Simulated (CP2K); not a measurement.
# MP2/6-311+G(d,p) run of PF3 (phosphorus trifluoride)

Aim: the energy change on altering one bond length of PF3 (phosphorus trifluoride) at MP2/6-311+G**, from 2 runs. 

The calculation is run with CP2K 2026.2.

## Step 1: Starting point

PF3 has 4 atoms, charge 0, and is taken as a singlet. As SMILES, `FP(F)F`. Geometry: relaxed at PBE0-D4/def2-TZVP.

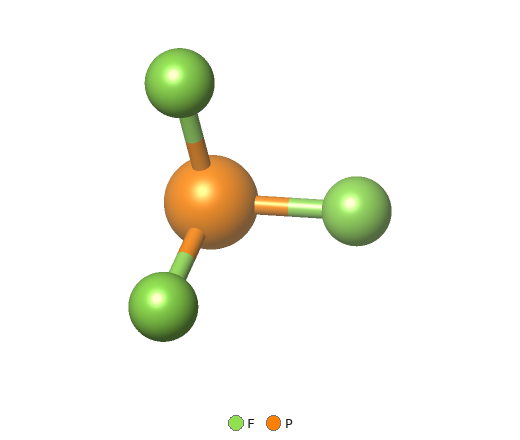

Viewed from a chosen angle; fluorine green, phosphorus orange.

## Step 2: The energy at MP2/6-311+G(d,p)

File molecule.inp:

```
&FORCE_EVAL
   METHOD QUICKSTEP
   &DFT
      BASIS_SET_FILE_NAME ./6_311pgss.basis
      POTENTIAL_FILE_NAME POTENTIAL
      CHARGE 0
      MULTIPLICITY 1
      ! Quickstep
      &QS
         METHOD GAPW
         EPS_DEFAULT 1.0E-10
      &END
      ! real-space grids
      &MGRID
         CUTOFF 280
         REL_CUTOFF 50
         NGRIDS 4
      &END
      ! isolated system
      &POISSON
         PERIODIC NONE
         POISSON_SOLVER WAVELET
      &END
      ! SCF settings
      &SCF
         SCF_GUESS ATOMIC
         EPS_SCF 1.0E-07
         MAX_SCF 100
         ADDED_MOS 3
         &DIAGONALIZATION
            ALGORITHM STANDARD
         &END
         &MIXING
            METHOD DIRECT_P_MIXING
            ALPHA 0.4
         &END
      &END
      &XC
         &XC_FUNCTIONAL NONE
         &END
         &HF
            FRACTION 1
            &SCREENING
               EPS_SCHWARZ 1.0E-10
               SCREEN_ON_INITIAL_P F
            &END
            &INTERACTION_POTENTIAL
               POTENTIAL_TYPE COULOMB
            &END
            &MEMORY
               MAX_MEMORY 1050
            &END
         &END
         &WF_CORRELATION
            &MP2
               METHOD DIRECT_CANONICAL
            &END
            MEMORY 900
         &END
      &END
      ! extra output
      &PRINT
         &MOMENTS
            PERIODIC F
            REFERENCE COM
            MAX_MOMENT 1
         &END
         &MO ON
            ENERGIES T
            OCCUPATION_NUMBERS T
            NDIGITS 6
            &EACH
               QS_SCF 0
            &END
            ADD_LAST NUMERIC
         &END
         &LOWDIN ON
         &END
         &HIRSHFELD OFF
         &END
         &MO_MOLDEN ON
            NDIGITS 8
         &END
      &END
   &END
   &SUBSYS
      &CELL
         ABC [angstrom] 13.5 13.5 13.5
         PERIODIC NONE
      &END
      &COORD
         F      0.834400    -0.663200     0.874500
         P     -0.297500     0.314600     0.392300
         F     -1.061900    -0.696500    -0.536900
         F      0.525000     1.045200    -0.730000
      &END
      &TOPOLOGY
         &CENTER_COORDINATES
         &END
      &END
      &KIND F
         BASIS_SET 6-311pGss
         POTENTIAL ALL
         LEBEDEV_GRID 194
         RADIAL_GRID 100
      &END
      &KIND P
         BASIS_SET 6-311pGss
         POTENTIAL ALL
         LEBEDEV_GRID 194
         RADIAL_GRID 100
      &END
   &END
&END

&GLOBAL
   PROJECT_NAME molecule
   RUN_TYPE ENERGY
   PRINT_LEVEL MEDIUM
&END
```

The run is started by

```bash
$ OMP_NUM_THREADS=1 cp2k.psmp -i molecule.inp -o molecule.out
```

What it wrote:

```text
CP2K| version string:                                       CP2K version 2026.2
[...]
 GLOBAL| Method name                                                        CP2K
[...]
 GLOBAL| Run type                                                         ENERGY
[...]
 DFT| Spin restricted Kohn-Sham (RKS) calculation                            RKS
 DFT| Multiplicity                                                             1
[...]
 DFT| Charge                                                                   0
[...]
 QS| Method:                                                                GAPW
[...]
 QS| Density cutoff [a.u.]:                                                140.0
[...]
 QS| Relative density cutoff [a.u.]:                                        25.0
[...]
                             - Atoms:                                          4
[...]
                             - Spherical basis functions:                     96
[...]
 Number of electrons:                                                         42
[...]
     1 P_Mix/Diag. 0.40E+00   16.6     1.17954710      -639.6222061326 -6.40E+02
[...]
    17 DIIS/Diag.  0.32E-07    1.4     0.00000002      -639.2310468188  3.41E-13
  *** SCF run converged in    17 steps ***
[...]
  Overlap energy of the core charge distribution:               0.00000010096508
  Self energy of the core charge distribution:               -461.29790893607498
  Core Hamiltonian energy:                                   -207.64322889018212
  Hartree energy:                                              63.34366193303295
  Exchange-correlation energy:                                  0.00000000000000
  Hartree-Fock Exchange energy:                               -53.02120079072215
[...]
                     Mulliken Population Analysis
 #  Atom  Element  Kind  Atomic population                           Net charge
       1     F        1          9.299904                             -0.299904
       2     P        2         14.100220                              0.899780
       3     F        1          9.299963                             -0.299963
       4     F        1          9.299913                             -0.299913
 # Total charge                             42.000000                  0.000000
[...]
  Dipole moment [Debye]
    X= -0.8410371E+00 Y=  0.8897461E+00 Z=  0.1109671E+01  Total=      1.6523804
[...]
 ENERGY| Total FORCE_EVAL ( QS ) energy [hartree]           -640.145697968123386
[...]
```

It took 57 s on 1 thread of Arm Neoverse V1, shared host; peak memory 0.89 GiB.

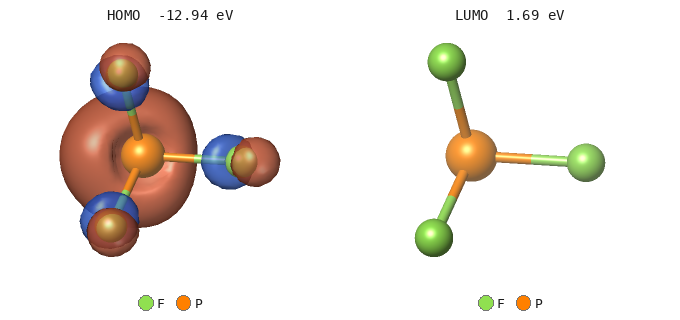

Frontier orbitals of this run, surfaces at ±0.2 Å^-3/2.

## Step 3: The distorted shape at the same level

File molecule.xyz:

```xyz
4

F      0.423128    -1.028519     1.435680
P     -0.708772    -0.050719     0.953480
F     -1.473172    -1.061819     0.024280
F      0.525000     1.045200    -0.730000
```

File molecule.inp:

```
&FORCE_EVAL
 METHOD QUICKSTEP
 &DFT
  BASIS_SET_FILE_NAME ./6_311pgss.basis
  POTENTIAL_FILE_NAME POTENTIAL
  &QS
   METHOD GAPW
   EPS_DEFAULT 1.0E-10
  &END QS
  &MGRID
   CUTOFF 280
   REL_CUTOFF 50
   NGRIDS 4
  &END MGRID
  &POISSON
   PERIODIC NONE
   POISSON_SOLVER WAVELET
  &END POISSON
  &SCF
   SCF_GUESS ATOMIC
   EPS_SCF 1.0E-07
   MAX_SCF 150
   ADDED_MOS 3
   &DIAGONALIZATION
    ALGORITHM STANDARD
   &END DIAGONALIZATION
   &MIXING
    METHOD DIRECT_P_MIXING
    ALPHA 0.4
   &END MIXING
  &END SCF
  &XC
   &XC_FUNCTIONAL NONE
   &END XC_FUNCTIONAL
   &HF
    FRACTION 1
    &SCREENING
     EPS_SCHWARZ 1.0E-10
    &END SCREENING
    &MEMORY
     MAX_MEMORY 1050
    &END MEMORY
   &END HF
   &WF_CORRELATION
    &MP2
     METHOD DIRECT_CANONICAL
    &END MP2
    MEMORY 900
   &END WF_CORRELATION
  &END XC
  &PRINT
   &MOMENTS
    PERIODIC F
    REFERENCE COM
    MAX_MOMENT 1
   &END MOMENTS
   &MO ON
    ENERGIES T
    OCCUPATION_NUMBERS T
    NDIGITS 6
    &EACH
     QS_SCF 0
    &END EACH
    ADD_LAST NUMERIC
   &END MO
   &LOWDIN ON
   &END LOWDIN
   &HIRSHFELD OFF
   &END HIRSHFELD
   &MO_MOLDEN ON
    NDIGITS 8
   &END MO_MOLDEN
  &END PRINT
 &END DFT
 &SUBSYS
  &CELL
   ABC 13.8 13.8 13.8
   PERIODIC NONE
  &END CELL
  &TOPOLOGY
   COORD_FILE_NAME molecule.xyz
   COORD_FILE_FORMAT XYZ
   &CENTER_COORDINATES
   &END CENTER_COORDINATES
  &END TOPOLOGY
  &KIND F
   BASIS_SET 6-311pGss
   POTENTIAL ALL
   LEBEDEV_GRID 194
   RADIAL_GRID 100
  &END KIND
  &KIND P
   BASIS_SET 6-311pGss
   POTENTIAL ALL
   LEBEDEV_GRID 194
   RADIAL_GRID 100
  &END KIND
 &END SUBSYS
&END FORCE_EVAL

&GLOBAL
 PROJECT_NAME molecule
 RUN_TYPE ENERGY
 PRINT_LEVEL MEDIUM
&END GLOBAL
```

The run is started by

```bash
$ OMP_NUM_THREADS=1 cp2k.psmp -i molecule.inp > molecule.out 2>&1
```

What it wrote:

```text
CP2K| version string:                                       CP2K version 2026.2
[...]
 GLOBAL| Method name                                                        CP2K
[...]
 GLOBAL| Run type                                                         ENERGY
[...]
 DFT| Spin restricted Kohn-Sham (RKS) calculation                            RKS
 DFT| Multiplicity                                                             1
[...]
 DFT| Charge                                                                   0
[...]
 QS| Method:                                                                GAPW
[...]
 QS| Density cutoff [a.u.]:                                                140.0
[...]
 QS| Relative density cutoff [a.u.]:                                        25.0
[...]
                             - Atoms:                                          4
[...]
                             - Spherical basis functions:                     96
[...]
 Number of electrons:                                                         42
[...]
     1 P_Mix/Diag. 0.40E+00   16.5     0.82593283      -638.9862394204 -6.39E+02
[...]
    22 DIIS/Diag.  0.14E-06    1.6     0.00000004      -639.1046612869 -2.27E-13
  *** SCF run converged in    22 steps ***
[...]
  Overlap energy of the core charge distribution:               0.00000006729461
  Self energy of the core charge distribution:               -461.29790893607498
  Core Hamiltonian energy:                                   -208.24833185429119
  Hartree energy:                                              63.83303282611537
  Exchange-correlation energy:                                  0.00000000000000
  Hartree-Fock Exchange energy:                               -52.79275356574885
[...]
                     Mulliken Population Analysis
 #  Atom  Element  Kind  Atomic population                           Net charge
       1     F        1          9.200363                             -0.200363
       2     P        2         13.961691                              1.038309
       3     F        1          9.200428                             -0.200428
       4     F        1          9.637517                             -0.637517
 # Total charge                             42.000000                  0.000000
[...]
  Dipole moment [Debye]
    X= -0.3549505E+01 Y= -0.1637607E+01 Z=  0.4808212E+01  Total=      6.1967448
[...]
 ENERGY| Total FORCE_EVAL ( QS ) energy [hartree]           -640.048634189605423
[...]
```

Run time: 68 s. Hardware: 1 thread of Arm Neoverse V1, shared host; peak memory 1 GiB.

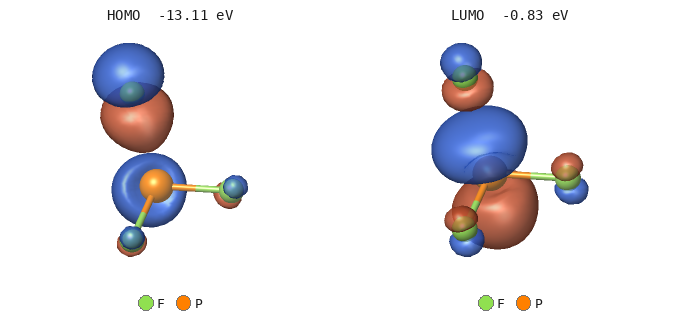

Frontier orbitals of this run, surfaces at ±0.2 Å^-3/2.

## Step 4: Outcome

At MP2/6-311+G**:

| quantity | value |
| --- | --- |
| first shape: total energy | -640.14570 Eh |
| first shape: dipole moment (of the density that the program reports) | 1.65 D |
| first shape: HOMO energy (Hartree–Fock orbitals) | -12.94 eV |
| first shape: LUMO energy (Hartree–Fock orbitals) | 1.69 eV |
| first shape: HOMO–LUMO gap (Hartree–Fock orbitals) | 14.63 eV |
| first shape: correlation energy | -914.7 mEh |
| distorted shape: total energy | -640.04863 Eh |
| distorted shape: dipole moment (of the density that the program reports) | 6.20 D |
| distorted shape: HOMO energy (Hartree–Fock orbitals) | -13.11 eV |
| distorted shape: LUMO energy (Hartree–Fock orbitals) | -0.83 eV |
| distorted shape: HOMO–LUMO gap (Hartree–Fock orbitals) | 12.28 eV |
| distorted shape: correlation energy | -944.0 mEh |
| energy change with the P2–F4 bond stretched from 1.572 to 2.357 Å | 2.641 eV |

With the P2–F4 bond stretched from 1.572 to 2.357 Å the energy rises by 2.64 eV (61 kcal/mol). The first shape isn't relaxed at this level, so the change isn't measured from a minimum.
